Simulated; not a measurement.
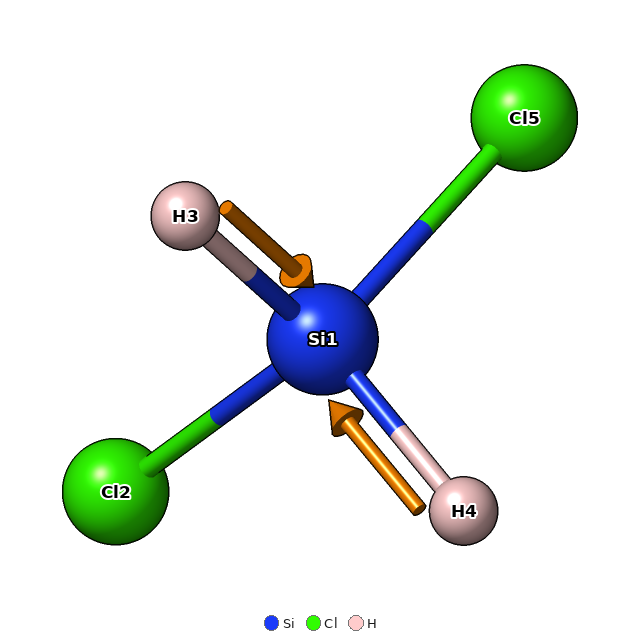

The arrows show one normal mode. Harmonic vibrations computed with RKS PBE0-D4/def2-TZVP at a stationary point of the same level.

> What kind of motion is it?

Mostly in-phase stretching of 2 Si–H bonds.

> Estimate its harmonic wavenumber.

2269 cm⁻¹; it is mode 8 of 9 counted from the lowest.

Time and hardware: a run of the PBE0-D4/def2-TZVP vibrational analysis behind this (5 atoms in its input) needed 23 s of wall time on 4 threads of Arm Neoverse V1. The host was shared, and the program was a development build.
